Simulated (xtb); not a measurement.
# GFN2-xTB run of C4H9NOSn (Sn(NCO)Me3)

Aim: a structure relaxation of C4H9NOSn (Sn(NCO)Me3). 

Program for the calculation: xtb 6.7.1.

8 further runs of the same task are left out: 8 set aside as unsound or not needed.

### 1 The structure to begin with

C4H9NOSn: 16 atoms, total charge 0, spin state singlet. As SMILES, `[CH3][Sn]([CH3])([CH3])[N]=C=O`. Geometry: a GFN2-xTB relaxation, a rough one for these elements and not checked as a minimum. This is one conformer, not always the lowest. The run starts from this shape.

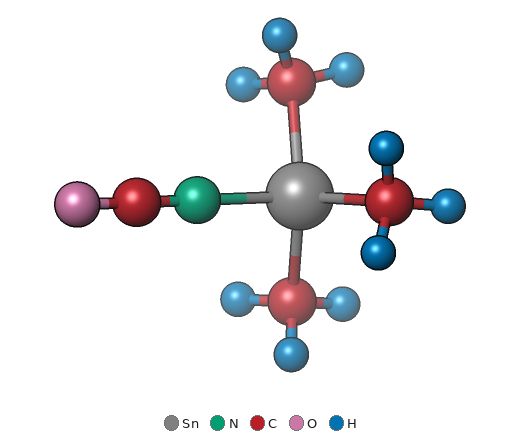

The structure, seen from a chosen angle (tin grey, nitrogen teal, carbon red, oxygen pink, hydrogen blue).

### 2 A structure relaxation at GFN2-xTB

Input file geom.xyz:

```xyz
16

Sn     0.00190000     0.00029000    -0.19088000
N      0.00430000    -0.00080000     1.82032000
C     -0.00432000     0.00044000     3.00347000
O     -0.01113000     0.00187000     4.16389000
C      2.13639000    -0.00130000    -0.67906000
H      2.27481000    -0.10884000    -1.74892000
H      2.62320000    -0.82656000    -0.17127000
H      2.58888000     0.92885000    -0.35327000
C     -1.06571000     1.85085000    -0.67133000
H     -1.04416000     2.02773000    -1.74051000
H     -0.59502000     2.68435000    -0.16236000
H     -2.09665000     1.77470000    -0.34366000
C     -1.06779000    -1.84936000    -0.67298000
H     -2.03831000    -1.84364000    -0.19008000
H     -0.50276000    -2.70414000    -0.31813000
H     -1.20364000    -1.93446000    -1.74523000
```

Started as:

```
$ xtb geom.xyz --gfn 2 --opt vtight > out.txt
```

Log:

```text
* xtb version 6.7.1
[...]
          :  # basis functions                  43          :
[...]
          :  # electrons                        40          :
[...]
          :  Hamiltonian                  GFN2-xTB          :
[...]
          :  net charge                          0          :
          :  unpaired electrons                  0          :
[...]
   *** convergence criteria satisfied after 16 iterations ***
[...]
   *** GEOMETRY OPTIMIZATION CONVERGED AFTER 37 ITERATIONS ***
[...]
   *** convergence criteria satisfied after 3 iterations ***
[...]
         ::                     SUMMARY                     ::
         :::::::::::::::::::::::::::::::::::::::::::::::::::::
         :: total energy             -22.210729277457 Eh    ::
         :: gradient norm              0.000040092114 Eh/a0 ::
         :: HOMO-LUMO gap              4.396409112819 eV    ::
         ::.................................................::
         :: SCC energy               -22.516032163135 Eh    ::
         :: -> isotropic ES            0.037797650909 Eh    ::
         :: -> anisotropic ES          0.006862980527 Eh    ::
         :: -> anisotropic XC          0.012585456655 Eh    ::
         :: -> dispersion             -0.009966797648 Eh    ::
         :: repulsion energy           0.305302885678 Eh    ::
         :: add. restraining           0.000000000000 Eh    ::
         :: total charge              -0.000000000000 e     ::
         :::::::::::::::::::::::::::::::::::::::::::::::::::::
[...]
        20        2.0000           -0.4036313             -10.9834 (HOMO)
        21                         -0.2420662              -6.5870 (LUMO)
[...]
     #   Z          covCN         q      C6AA      α(0)
     1  50 Sn       3.468     0.219   327.421    33.207
     2   7 N        1.736    -0.305    28.681     7.925
     3   6 C        1.785     0.313    24.178     7.948
     4   8 O        0.856    -0.321    20.174     6.022
     5   6 C        3.649    -0.142    23.606     6.980
     6   1 H        0.926     0.051     2.313     2.378
     7   1 H        0.926     0.062     2.178     2.308
     8   1 H        0.926     0.061     2.181     2.310
     9   6 C        3.649    -0.142    23.606     6.980
    10   1 H        0.926     0.051     2.313     2.378
    11   1 H        0.926     0.062     2.178     2.308
    12   1 H        0.926     0.061     2.181     2.310
    13   6 C        3.649    -0.142    23.606     6.980
    14   1 H        0.926     0.062     2.179     2.308
[...]
     #   Z sym  total        # sym  WBO       # sym  WBO       # sym  WBO
 ---------------------------------------------------------------------------
     1  50 Sn   3.087 --     2 N    0.797     5 C    0.702     9 C    0.702
                            13 C    0.702
     2   7 N    3.413 --     3 C    2.066     1 Sn   0.797     4 O    0.373
     3   6 C    3.947 --     2 N    2.066     4 O    1.854
     4   8 O    2.278 --     3 C    1.854     2 N    0.373
     5   6 C    3.991 --     6 H    0.979     8 H    0.972     7 H    0.972
                             1 Sn   0.702     9 C    0.143    13 C    0.142
     6   1 H    0.997 --     5 C    0.979
     7   1 H    0.996 --     5 C    0.972
     8   1 H    0.996 --     5 C    0.972
     9   6 C    3.991 --    10 H    0.979    12 H    0.972    11 H    0.972
                             1 Sn   0.702    13 C    0.143     5 C    0.143
    10   1 H    0.997 --     9 C    0.979
[...]
molecular dipole:
                 x           y           z       tot (Debye)
 q only:       -0.001       0.000      -2.018
   full:       -0.001       0.000      -2.164       5.500
molecular quadrupole (traceless):
[...]
          | TOTAL ENERGY              -22.210729277457 Eh   |
          | GRADIENT NORM               0.000040092114 Eh/α |
          | HOMO-LUMO GAP               4.396409112819 eV   |
           -------------------------------------------------
[...]
```

Standard error:

```text
normal termination of xtb
```

It also wrote xtbopt.xyz:

```text
16
 energy: -22.210729277457 gnorm: 0.000040092114 xtb: 6.7.1
Sn          -0.00009095470918        0.00007046927730       -0.19018224184858
N            0.00090718470546       -0.00021291814724        1.82110996383288
C            0.00054969033173       -0.00056665158764        3.00431748312010
O            0.00039886223208       -0.00089482538078        4.16473229809898
C            2.13521161875626       -0.00061284055852       -0.67536665080438
H            2.27361472360065       -0.03012656088831       -1.75023435454762
H            2.60991934915368       -0.86834717451448       -0.23095412633098
H            2.60032193590272        0.89597283816296       -0.28084037331600
C           -1.06727647063736        1.84995775707304       -0.67371022518763
H           -1.11307030976534        1.98448025638969       -1.74849821099853
H           -0.55190205308806        2.69475757631963       -0.23040666946617
H           -2.07548250196568        1.80482399210975       -0.27706811379148
C           -1.06837538904425       -1.84897866568152       -0.67439494408743
H           -2.06083044844570       -1.82169218952331       -0.23839571722552
H           -0.52954644381334       -2.69897952916222       -0.27067320254684
H           -1.15435879321370       -1.95967153388839       -1.74943491490078
```

Wall time 0.37 s (1 thread of Intel Xeon at 2.70GHz, shared host).

The path in brief:

```csv
step,energy from the first frame kept (eV)
0,0.0000
2,0.0005
4,0.0000
6,-0.0001
8,-0.0002
10,-0.0003
12,-0.0003
14,-0.0004
16,-0.0005
18,-0.0005
20,-0.0005
22,-0.0005
24,-0.0005
26,-0.0006
28,-0.0006
30,-0.0006
32,-0.0006
34,-0.0006
36,-0.0006
```

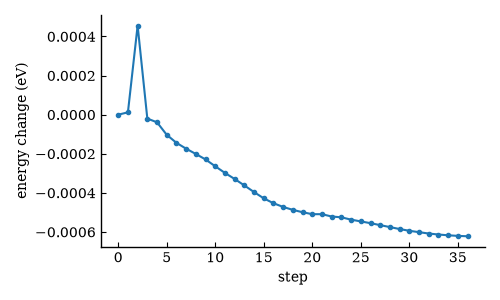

Energy along the run.

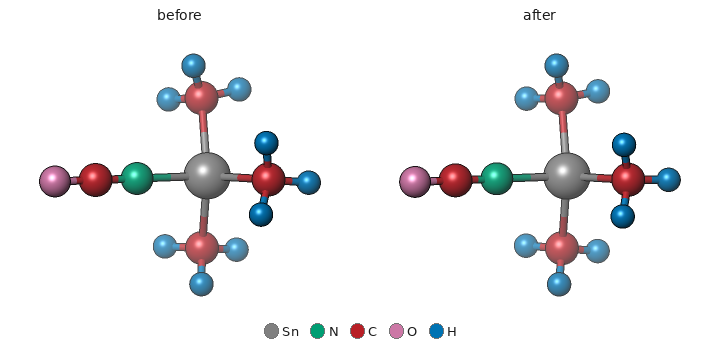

Before and after, at one scale.

After the run. Bond lengths: Sn1–N2 2.011 Å, N2–C3 1.183 Å, C3–O4 1.160 Å, Sn1–C5 2.190 Å, Sn1–C9 2.190 Å, Sn1–C13 2.190 Å, C5–H6 1.084 Å, C5–H7 1.084 Å, C5–H8 1.084 Å, C9–H10 1.084 Å, C9–H11 1.084 Å, C9–H12 1.084 Å, C13–H14 1.084 Å, C13–H15 1.084 Å, C13–H16 1.084 Å. Some angles: Sn1–N2–C3 180.0°, N2–Sn1–C5 102.8°, N2–Sn1–C9 102.8°, N2–Sn1–C13 102.8°, C5–Sn1–C9 115.3°, C5–Sn1–C13 115.2°, C9–Sn1–C13 115.3°, N2–C3–O4 180.0°, Sn1–C5–H6 110.1°, Sn1–C5–H7 109.7°.

### 3 Summary of results

Level: GFN2-xTB.

```
                      quantity          value
       total energy at the end   -22.21073 Eh
                 dipole moment         5.50 D
                   HOMO energy      -10.98 eV
                   LUMO energy       -6.59 eV
                 HOMO–LUMO gap        4.40 eV
             dispersion energy  -26.17 kJ/mol
mean polarisability (D4 model)     97.0 bohr³
```

What this shows: At the final geometry: Bond lengths: Sn1–N2 2.011 Å, N2–C3 1.183 Å, C3–O4 1.160 Å, Sn1–C5 2.190 Å, Sn1–C9 2.190 Å, Sn1–C13 2.190 Å, C5–H6 1.084 Å, C5–H7 1.084 Å, C5–H8 1.084 Å, C9–H10 1.084 Å, C9–H11 1.084 Å, C9–H12 1.084 Å, C13–H14 1.084 Å, C13–H15 1.084 Å, C13–H16 1.084 Å. Some angles: Sn1–N2–C3 180.0°, N2–Sn1–C5 102.8°, N2–Sn1–C9 102.8°, N2–Sn1–C13 102.8°, C5–Sn1–C9 115.3°, C5–Sn1–C13 115.2°, C9–Sn1–C13 115.3°, N2–C3–O4 180.0°, Sn1–C5–H6 110.1°, Sn1–C5–H7 109.7°. The optimisation took 37 steps and changed the energy by -0.001 eV. Mulliken charges run from -0.32 on O4 to +0.31 on C3.
